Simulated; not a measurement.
**A ladder of methods for [PH4]+ (phosphonium)**

[PH4]+: 5 atoms, total charge +1, spin state singlet. SMILES: `[PH4+]`. Geometry: relaxed at GFN2-xTB.

```
atom    x (Å)    y (Å)    z (Å)
   P   0.0000   0.0000   0.0001
   H   1.3575  -0.0613   0.2104
   H  -0.6173  -1.0160   0.6910
   H  -0.2619  -0.1338  -1.3433
   H  -0.4783   1.2111   0.4418
```

Quantity: the energy change with the P1–H3 bond stretched from 1.375 to 3.438 Å, in eV. The values are calculated.

| level | kind | program | value (eV) | less FCI/3-21G | CPU time (all runs) |
| --- | --- | --- | --- | --- | --- |
| HF/3-21G (restricted) | Hartree–Fock | unnamed code | 6.01 | +2.31 | 0.24 s |
| revPBE/3-21G (restricted) | GGA | unnamed code | 4.51 | +0.81 | 1.4 s |
| r2SCAN/3-21G (restricted) | meta-GGA | unnamed code | 4.83 | +1.13 | 3.4 s |
| PBE0/3-21G (restricted) | global hybrid | unnamed code | 5.05 | +1.35 | 1.5 s |
| wB97X/3-21G (restricted) | range-separated hybrid | unnamed code | 5.62 | +1.92 | 5.6 s |
| B2PLYP/3-21G (restricted) | double hybrid | unnamed code | 4.76 | +1.06 | 1.8 s |
| MP2/3-21G (restricted) | perturbation theory | unnamed code | 4.96 | +1.26 | 0.28 s |
| BCCD(T)/3-21G (restricted) | coupled cluster or CI | unnamed code | 3.68 | -0.02 | 0.44 s |
| FCI/3-21G | exact in the basis | unnamed code | 3.70 | 0.00 | 20 s |

FCI/3-21G is exact within its basis and frozen core, so for wave-function methods in that basis the difference is their error; functionals converge differently with the basis, so for them it is only a difference. Spin-restricted single references rise too steeply as a bond breaks, Hartree–Fock most of all. Perturbation and coupled-cluster corrections on them can overshoot downwards. The first shape isn't each level's own minimum. The values span 3.68 to 6.01 eV. All rows use very small basis sets, so even the best lies far from the true value. CPU times are rough (shared hosts): they show what a rung costs within a factor of a few.

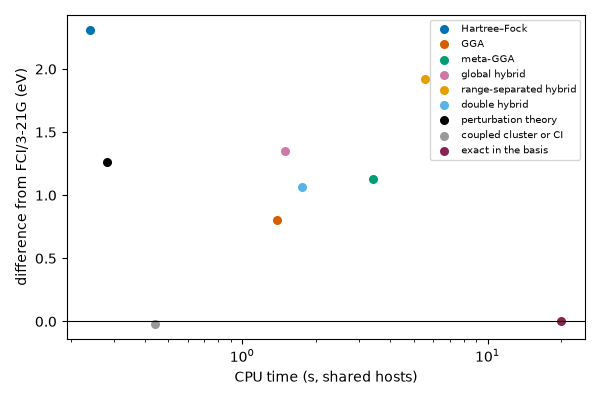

Difference from FCI/3-21G against processor time, one point a level.

Hardware for the timed runs behind this: one thread of AMD EPYC 7R43 (Zen 3). The machines were shared, and the program was a development build.
